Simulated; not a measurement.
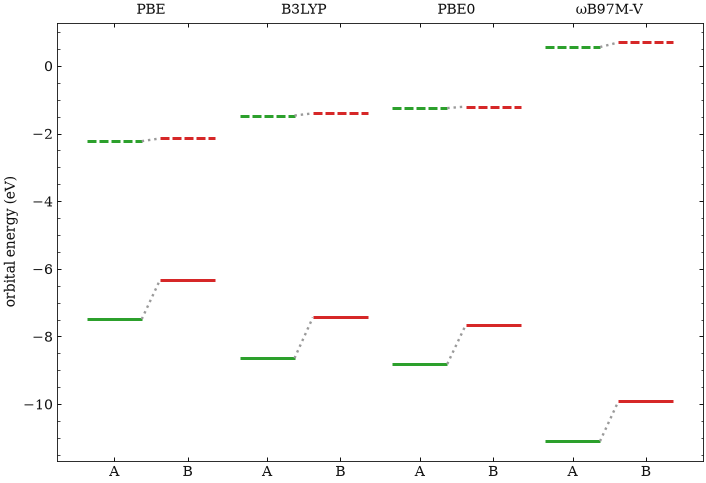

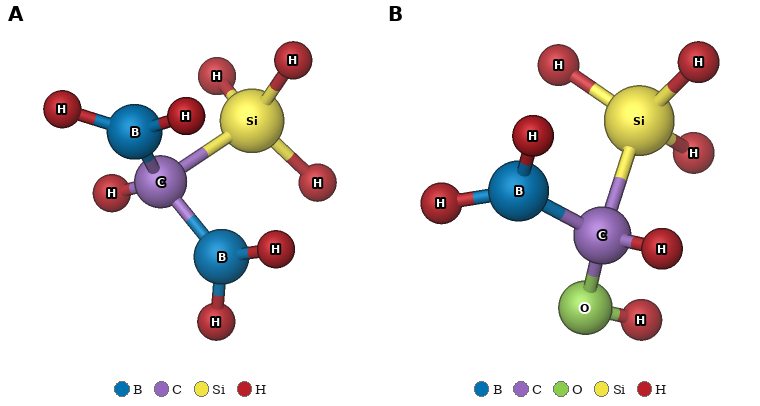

One change: A, CH₈B₂Si (SMILES BC(B)[SiH3]), becomes B, CH₇BOSi (SMILES B[C@@H](O)[SiH3]). BH₂ on C is replaced by OH. HOMO (solid) and LUMO (dashed) computed in def2-TZVPP at PBE0-D4/def2-TZVP geometries, both minima by their frequencies, gas phase. Empty levels above zero depend strongly on the basis.

> What does the change do to HOMO and LUMO?

PBE: the HOMO rises by 1.17 eV, the LUMO rises by 0.08 eV, and the separation goes from 5.26 to 4.18 eV. B3LYP: the HOMO rises by 1.20 eV, the LUMO rises by 0.06 eV, and the separation goes from 7.18 to 6.04 eV. PBE0: the HOMO rises by 1.15 eV, the LUMO rises by 0.05 eV, and the separation goes from 7.57 to 6.47 eV. ωB97M-V: the HOMO rises by 1.18 eV, the LUMO rises by 0.14 eV, and the separation goes from 11.65 to 10.61 eV.

> Do the functionals agree on the effect?

They agree on the direction for both levels; the HOMO shift lies between 1.15 and 1.20 eV and the LUMO shift between 0.05 and 0.14 eV, while the separations themselves differ by up to 6.4 eV between functionals.
